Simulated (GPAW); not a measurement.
**Cl/Ir(111) in an electric field**

How does Cl/Ir(111) screen a perpendicular field?

Main program and level: GPAW 26.7.0; GPAW, PAW setups; slab in vacuum, relaxation, in the first sound run; inputs show where later runs differ.

**1. Set-up**

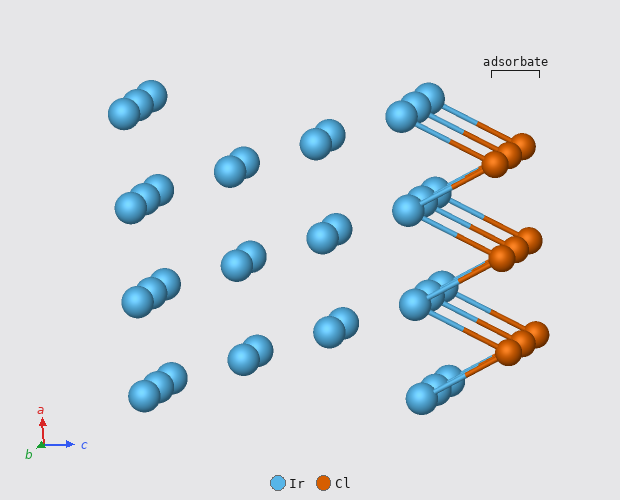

Start, viewed from the side, with the c axis across the page; iridium blue, chlorine orange. 3×2×1 cells are drawn. Some periodic images of atoms are drawn too.

The cell holds 5 atoms: 4 Ir and 1 Cl. Cell: a = 2.715 Å, b = 2.715 Å, c = 26.811 Å, α = 90.0°, β = 90.0°, γ = 60.0°. Vacuum lies along c.

**2. Relaxation**

The atoms are relaxed first, since the surface dipole, and with it the work function, follows the positions of the outer layers. The lowest 2 atoms are held at bulk positions and keep their forces.

The input, run.py:

```python
import json
import numpy as np
from ase import Atoms
from ase.constraints import FixAtoms
from ase.optimize import BFGS
from gpaw import GPAW, PW

slab = Atoms(
    ['Ir', 'Ir', 'Ir', 'Ir', 'Cl'],
    positions=[
        [0.00000, 0.00000, 9.00000],
        [1.35765, 0.78384, 11.21703],
        [2.71529, 1.56767, 13.43405],
        [0.00000, 0.00000, 15.65108],
        [1.35765, 0.00000, 17.81139]],
    cell=[[2.71529, 0.0, 0.0], [1.35765, 2.35151, 0.0], [0.0, 0.0, 26.81139]],
    pbc=[True, True, False])

slab.calc = GPAW(mode=PW(400), xc='PBE', kpts={'size': (13, 13, 1), 'gamma': True},
                 occupations={'name': 'fermi-dirac', 'width': 0.1}, nbands='160%',
                 convergence={'density': 1e-05}, maxiter=200,
                 poissonsolver={'dipolelayer': 'xy'},
                 symmetry={'tolerance': 1e-3, 'extra_ids': [1, 1, 0, 0, 0]}, txt='slab.txt')
result = {}
slab.set_constraint(FixAtoms([0, 1]))
path = []
opt = BFGS(slab, maxstep=0.2)
opt.attach(lambda: path.append((slab.get_potential_energy(), slab.positions.tolist(), slab.get_forces().tolist())))
result['relaxed'] = bool(opt.run(fmax=0.03, steps=40))
result['path'] = path
energy = slab.get_potential_energy()
fermi = slab.calc.get_fermi_level()
v = slab.calc.get_electrostatic_potential().mean((0, 1)) - fermi
n = slab.calc.get_pseudo_density().mean((0, 1))
L = slab.cell[2, 2]
z = np.arange(len(v)) * L / len(v)
low, high = slab.positions[:, 2].min(), slab.positions[:, 2].max()
below, above = np.interp([low - 6.8, high + 6.8], z, v)
slopes = [np.interp(x, z, np.gradient(v, z)) for x in (low - 6.8, high + 6.8)]
eps = np.array([[slab.calc.get_eigenvalues(k, s) for k in range(len(slab.calc.get_ibz_k_points()))]
                for s in range(slab.calc.get_number_of_spins())]) - fermi
top, bottom = eps[eps < 0].max(), eps[eps > 0].min()
dipole = slab.get_dipole_moment()[2]
print(f'energy {energy:.4f} eV, Fermi level {fermi:.4f} eV, dipole {dipole:.5f} e A')
print(f'potential 6.8 A off the faces, from the Fermi level: lower {below:.4f} eV, upper {above:.4f} eV')
print(f'slope of the potential there: lower {slopes[0]:.5f}, upper {slopes[1]:.5f} eV/A')
print(f'nearest levels on the mesh: {top:.4f} and {bottom:.4f} eV')
print('magnetic moment', round(slab.get_magnetic_moment(), 3))
result.update(energy=energy, fermi=fermi, dipole=dipole, below=below, above=above, slopes=slopes, edges=[top, bottom],
              z=z.tolist(), v=v.tolist(), n=n.tolist(), positions=slab.positions.tolist(),
              forces=slab.get_forces(apply_constraint=False).tolist(), moments=slab.get_magnetic_moments().tolist())
json.dump(result, open('result.json', 'w'))
```

Launch:

```console
$ OMP_NUM_THREADS=1 OPENBLAS_NUM_THREADS=1 python run.py
```

What it wrote:

```text
Step          Energy          fmax
BFGS:    0      -36.991595        0.328003
BFGS:    1      -36.994386        0.267266
BFGS:    2      -37.001140        0.196046
BFGS:    3      -37.001955        0.160526
BFGS:    4      -37.003790        0.043260
BFGS:    5      -37.003841        0.037472
BFGS:    6      -37.004149        0.067714
BFGS:    7      -37.004275        0.042991
BFGS:    8      -37.004360        0.017033
energy -36.9211 eV, Fermi level 2.4810 eV, dipole 0.01209 e A
potential 6.8 A off the faces, from the Fermi level: lower 5.5403 eV, upper 5.2045 eV
slope of the potential there: lower -0.00014, upper 0.00009 eV/A
nearest levels on the mesh: -0.0091 and 0.0170 eV
magnetic moment 0.0
```

The job ended after 37 min (1 thread of Arm Neoverse V1, shared host; peak memory 0.34 GiB).

This run has no spin polarisation, although Ir can carry a moment.

The steps of the relaxation:

```csv
step,energy less that of the first step (eV),largest force (eV/Å)
1,0.0000,0.3280
2,-0.0027,0.2673
3,-0.0091,0.1960
4,-0.0099,0.1605
5,-0.0117,0.0433
6,-0.0118,0.0375
7,-0.0121,0.0677
8,-0.0122,0.0430
9,-0.0123,0.0170
```

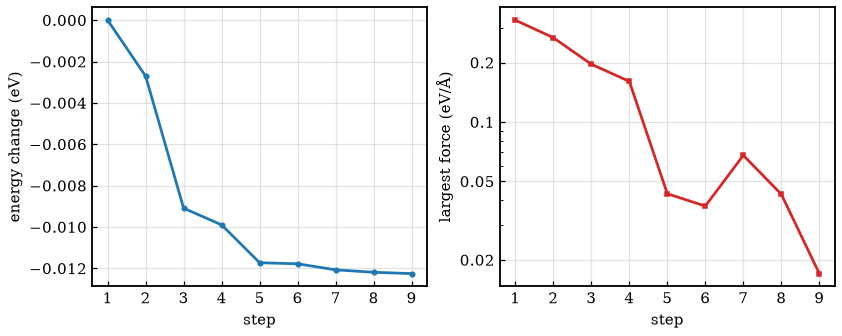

Energy and largest force along the relaxation.

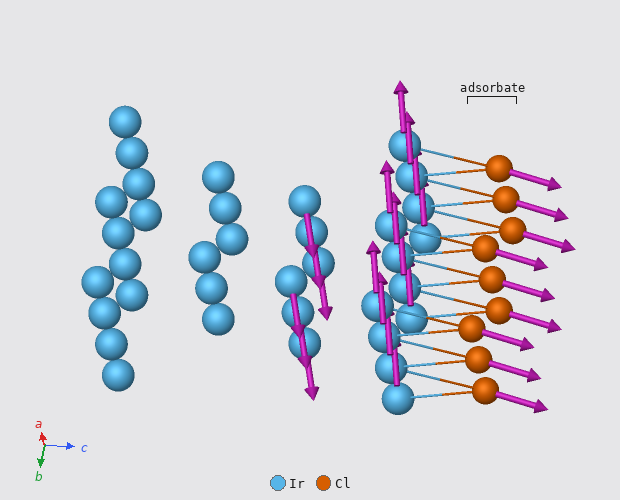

Displacements in the relaxation, exaggerated; the longest in the cell stands for 0.04 Å. 3×2×1 cells are drawn. Some periodic images of atoms are drawn too.

The atoms that moved most (Å):

```csv
atom,dx,dy,dz,length
Cl5,0.000,0.009,0.040,0.041
Ir4,0.000,-0.040,-0.007,0.040
Ir3,0.000,0.034,0.009,0.035
```

The relaxed structure:

```cif
data_structure
_symmetry_space_group_name_H-M 'P 1'
_symmetry_Int_Tables_number 1
_cell_length_a 2.7153
_cell_length_b 2.7153
_cell_length_c 26.8114
_cell_angle_alpha 90.000
_cell_angle_beta 90.000
_cell_angle_gamma 60.000
_cell_volume 171.19
loop_
_atom_site_label
_atom_site_type_symbol
_atom_site_fract_x
_atom_site_fract_y
_atom_site_fract_z
_atom_site_occupancy
Ir1 Ir 0.00000 0.00000 0.33568 1
Ir2 Ir 0.33333 0.33333 0.41837 1
Ir3 Ir 0.65951 0.68099 0.50138 1
Ir4 Ir 0.00845 0.98310 0.58348 1
Cl5 Cl 0.49815 0.00370 0.66580 1
```

Numbers from this step:

| Item | Value |
| --- | --- |
| dipole along the normal | 0.01209 e·Å |
| levels nearest the Fermi level on the mesh | -0.009089, 0.01701 eV from the Fermi level |
| upper work function | 5.205 eV |
| lower work function | 5.540 eV |

The electrostatic potential energy of an electron (without an applied field's), less the Fermi level, planar mean oscillates, so the rows of the table below give means over windows of 2.25 Å about each position, cut where the curve ends. Its maxima inside the range that stand out by 2 % of the span (Å: eV): 10.1: -1.75, 12.3: -1.96, 14.6: -2.13, 16.8: -0.170. Its minima: 9.0: -30.9, 11.3: -31.3, 13.4: -31.4, 15.7: -31.1, 17.8: -26.6.

Table of electrostatic potential energy of an electron (without an applied field's), less the Fermi level, planar mean by z; means over each step:

```csv
z (Å),"electrostatic potential energy of an electron (without an applied field's), less the Fermi level, planar mean (eV)"
1.12,5.53
3.38,5.54
5.62,5.51
7.88,-4.53
10.12,-14.9
12.38,-15.1
14.62,-15.3
16.88,-12.0
19.12,0.483
21.38,5.20
23.62,5.20
25.88,5.21
```

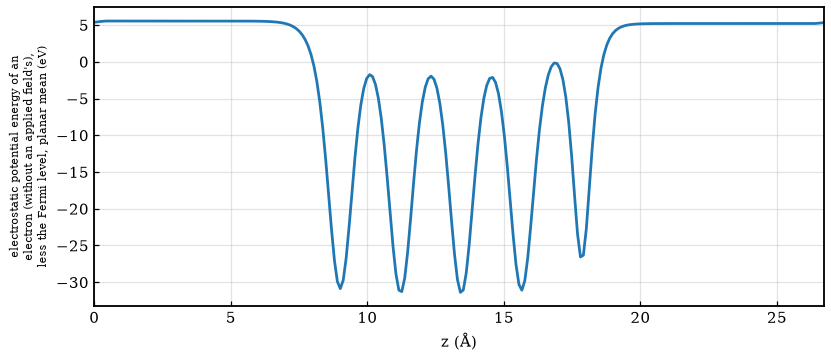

Electrostatic potential energy of an electron (without an applied field's), less the Fermi level, planar mean against z.

The pseudo valence density, planar mean oscillates, so the rows of the table below give means over windows of 2.14 Å about each position, cut where the curve ends. Its maxima inside the range that stand out by 2 % of the span (Å: e/Å³): 9.0: 2.28, 11.2: 2.25, 13.5: 2.24, 15.7: 2.29, 17.6: 0.727. Its minima: 10.1: 0.384, 12.2: 0.389, 14.6: 0.391, 16.7: 0.282.

Pseudo valence density, planar mean against z; means over each step:

```csv
z (Å),"pseudo valence density, planar mean (e/Å³)"
3.21,0
5.35,5.2e-4
7.49,0.190
9.63,1.06
11.77,1.06
13.91,1.08
16.05,1.04
18.19,0.467
20.33,0.00516
22.47,4.3e-6
```

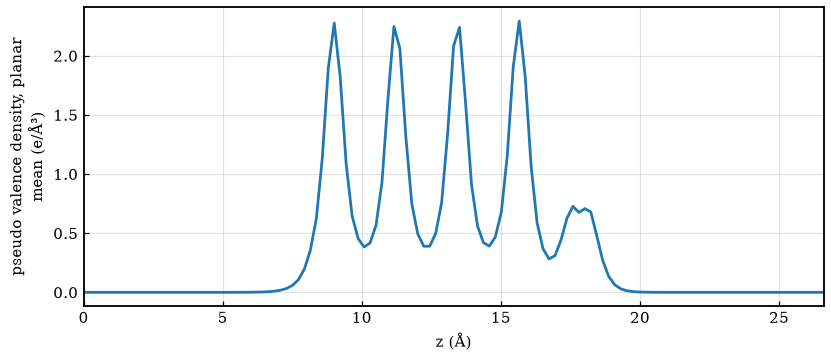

Pseudo valence density, planar mean, plotted against z.

The relaxation lowered the energy of the cell by 0.0123 eV (energies extrapolated to zero smearing; the optimiser's log prints free energies). The largest force left on a free atom is 0.017 eV/Å.

**3. The slab's potential**

The work function is the vacuum plateau of the electrostatic potential less the Fermi level; a dipole layer lets the two faces have plateaus of their own.

This step: GPAW, PAW setups; slab in vacuum (GPAW 26.7.0).

run.py: that of step 2 with these lines changed.

```diff
@@ -3,4 +3,2 @@
 from ase import Atoms
-from ase.constraints import FixAtoms
-from ase.optimize import BFGS
 from gpaw import GPAW, PW
@@ -12,5 +10,5 @@
         [1.35765, 0.78384, 11.21703],
-        [2.71529, 1.56767, 13.43405],
-        [0.00000, 0.00000, 15.65108],
-        [1.35765, 0.00000, 17.81139]],
+        [2.71529, 1.60135, 13.44267],
+        [-0.00000, -0.03974, 15.64401],
+        [1.35765, 0.00870, 17.85099]],
     cell=[[2.71529, 0.0, 0.0], [1.35765, 2.35151, 0.0], [0.0, 0.0, 26.81139]],
@@ -22,10 +20,4 @@
                  poissonsolver={'dipolelayer': 'xy'},
-                 symmetry={'tolerance': 1e-3, 'extra_ids': [1, 1, 0, 0, 0]}, txt='slab.txt')
+                 symmetry={'tolerance': 1e-3}, txt='slab.txt')
 result = {}
-slab.set_constraint(FixAtoms([0, 1]))
-path = []
-opt = BFGS(slab, maxstep=0.2)
-opt.attach(lambda: path.append((slab.get_potential_energy(), slab.positions.tolist(), slab.get_forces().tolist())))
-result['relaxed'] = bool(opt.run(fmax=0.03, steps=40))
-result['path'] = path
 energy = slab.get_potential_energy()
```

What it wrote:

```text
energy -36.9211 eV, Fermi level 2.4809 eV, dipole 0.01203 e A
potential 6.8 A off the faces, from the Fermi level: lower 5.5403 eV, upper 5.2048 eV
slope of the potential there: lower -0.00013, upper 0.00008 eV/A
nearest levels on the mesh: -0.0090 and 0.0169 eV
magnetic moment 0.0
```

It took 5.2 min on 1 thread; peak memory 0.33 GiB.

This step gave:

```yaml
dipole_along_the_normal: 0.01203 e·Å
levels_nearest_the_fermi_level_on_the_mesh: -0.009013, 0.01691 eV from the Fermi level
```

The electrostatic potential energy of an electron (without an applied field's), less the Fermi level, planar mean oscillates, so the rows of the table below give means over windows of 2.25 Å about each position, cut where the curve ends. Its maxima inside the range that stand out by 2 % of the span (Å: eV): 10.1: -1.75, 12.3: -1.96, 14.6: -2.13, 16.8: -0.170. Its minima: 9.0: -30.9, 11.3: -31.3, 13.4: -31.4, 15.7: -31.1, 17.8: -26.6.

Table of electrostatic potential energy of an electron (without an applied field's), less the Fermi level, planar mean by z; means over each step:

(Unchanged from step 2.)

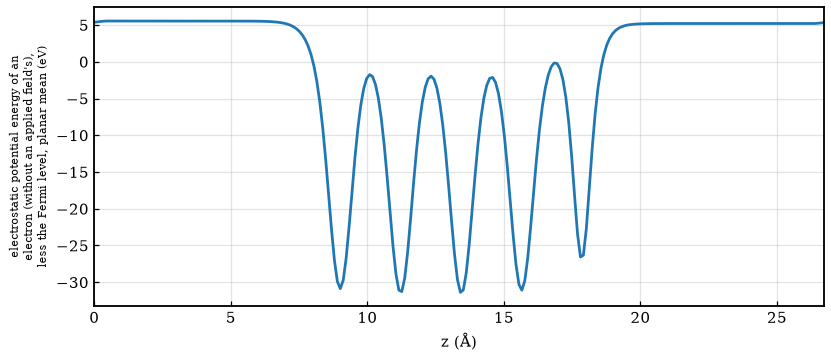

Electrostatic potential energy of an electron (without an applied field's), less the Fermi level, planar mean, plotted against z.

The pseudo valence density, planar mean oscillates, so the rows of the table below give means over windows of 2.14 Å about each position, cut where the curve ends. Its maxima inside the range that stand out by 2 % of the span (Å: e/Å³): 9.0: 2.28, 11.2: 2.25, 13.5: 2.24, 15.7: 2.29, 17.6: 0.727. Its minima: 10.1: 0.384, 12.2: 0.389, 14.6: 0.391, 16.7: 0.282.

The pseudo valence density, planar mean by z; means over each step:

```csv
z (Å),"pseudo valence density, planar mean (e/Å³)"
3.21,0
5.35,5.2e-4
7.49,0.190
9.63,1.06
11.77,1.06
13.91,1.08
16.05,1.04
18.19,0.467
20.33,0.00516
22.47,4.3e-6
```

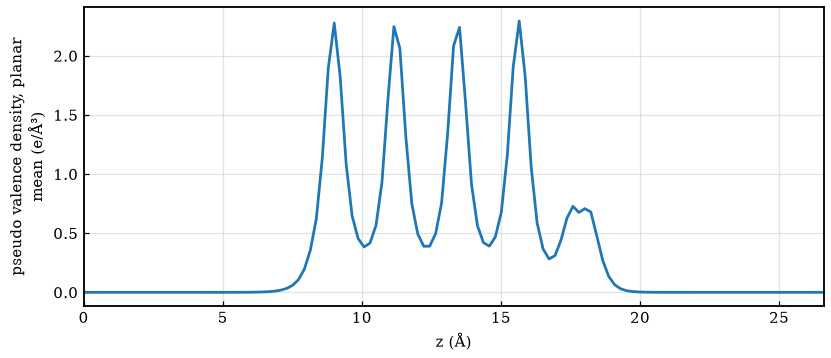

Pseudo valence density, planar mean against z.

Force by atom:

```csv
atom,x (eV/Å),y (eV/Å),z (eV/Å),size
Ir1,0.000,-0.039,0.165,0.170
Ir2,0.000,0.046,-0.164,0.170
Ir3,0.000,-0.012,-0.008,0.014
Ir4,0.000,0.005,-0.010,0.011
Cl5,0.000,-0.001,0.017,0.017
```

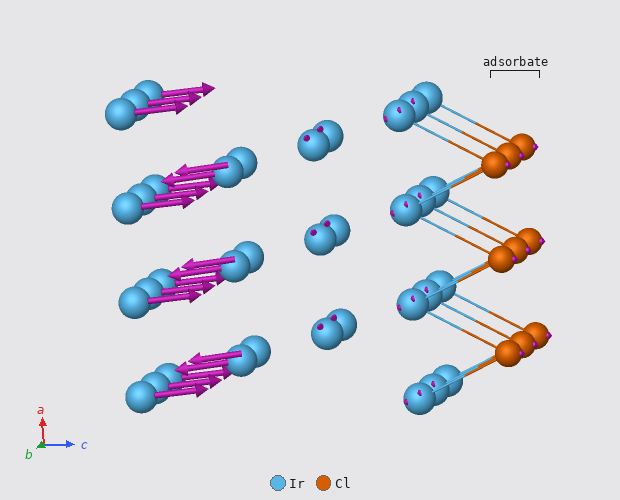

Force as arrows, the longest 0.170 eV/Å. 3×2×1 cells are drawn. Some periodic images of atoms are drawn too.

The potential is flat to 1.3e-4 eV/Å where it is read, so the vacuum is wide enough.

**4. In a field**

A uniform field along the normal polarises the slab; the atoms stay fixed, so this is the electronic response alone.

run.py: that of step 3 with these lines changed.

```diff
@@ -4,2 +4,3 @@
 from gpaw import GPAW, PW
+from gpaw.external import ConstantElectricField
 
@@ -20,2 +21,3 @@
                  poissonsolver={'dipolelayer': 'xy'},
+                 external=ConstantElectricField(-0.2, [0, 0, 1]),
                  symmetry={'tolerance': 1e-3}, txt='slab.txt')
```

What it wrote:

```text
energy -36.9269 eV, Fermi level 2.5147 eV, dipole -0.06928 e A
potential 6.8 A off the faces, from the Fermi level: lower 4.3321 eV, upper 6.2955 eV
slope of the potential there: lower -0.00010, upper 0.00005 eV/A
nearest levels on the mesh: -0.0104 and 0.0186 eV
magnetic moment 0.0
```

It took 8.2 min on 1 thread; peak memory 0.5 GiB.

Numbers from this step:

* dipole along the normal: -0.06928 e·Å
* levels nearest the Fermi level on the mesh: -0.01036, 0.01863 eV from the Fermi level
* potential below the slab, the applied field's own ramp left out: 4.332 eV from the Fermi level
* potential above the slab, the applied field's own ramp left out: 6.296 eV from the Fermi level

The electrostatic potential energy of an electron (without an applied field's), less the Fermi level, planar mean oscillates, so the rows of the table below give means over windows of 2.25 Å about each position, cut where the curve ends. Its maxima inside the range that stand out by 2 % of the span (Å: eV): 10.1: -2.42, 12.3: -2.17, 14.6: -1.89, 16.8: 0.512. Its minima: 9.0: -31.8, 11.3: -31.7, 13.4: -31.4, 15.7: -30.6, 17.8: -25.7.

Electrostatic potential energy of an electron (without an applied field's), less the Fermi level, planar mean against z; means over each step:

```csv
z (Å),"electrostatic potential energy of an electron (without an applied field's), less the Fermi level, planar mean (eV)"
1.12,4.41
3.38,4.33
5.62,4.31
7.88,-5.60
10.12,-15.6
12.38,-15.3
14.62,-15.0
16.88,-11.3
19.12,1.52
21.38,6.29
23.62,6.30
25.88,6.25
```

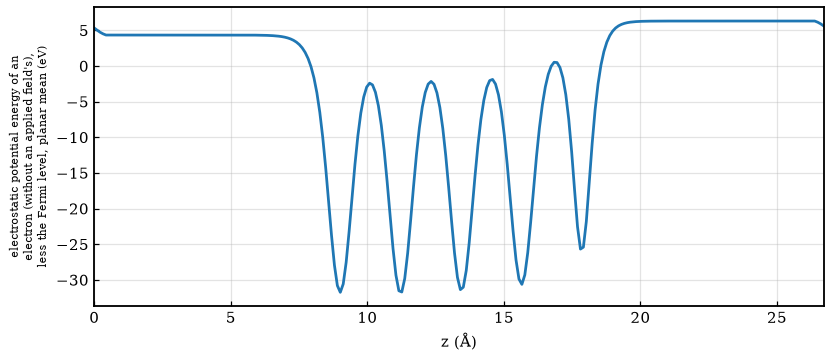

Electrostatic potential energy of an electron (without an applied field's), less the Fermi level, planar mean against z.

Force by atom:

```csv
atom,x (eV/Å),y (eV/Å),z (eV/Å),size
Ir1,0.000,-0.039,0.167,0.172
Ir2,0.000,0.047,-0.164,0.171
Ir3,0.000,-0.012,-0.013,0.017
Ir4,0.000,0.005,-0.024,0.024
Cl5,0.000,-0.001,0.032,0.032
```

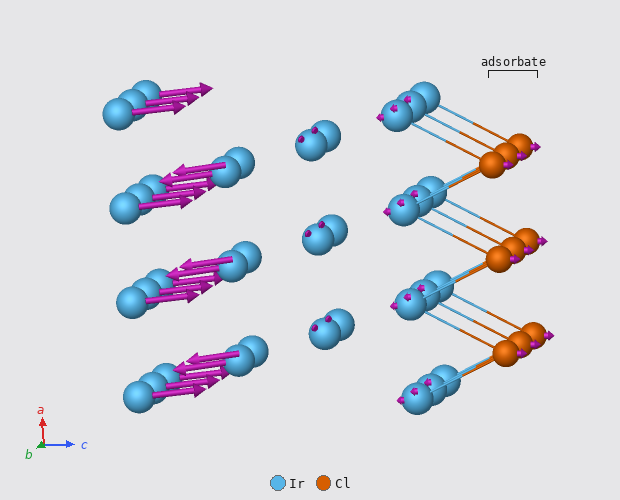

Force as arrows, the longest 0.172 eV/Å. 3×2×1 cells are drawn. Some periodic images of atoms are drawn too.

The dipole is now -0.0693 e Å, against 0.012 in the run without a field.

[end of part 1 of 2]

[Logs are printed without paths, hosts, clocks, repeated set-up lines and the standing remarks that a program may print on its own settings, such as how far it seeks lower states.]

[Hosts, paths, dates, database ids (printed as entryN), source tags and the programs' standing remarks are cut or masked in the printed files.]
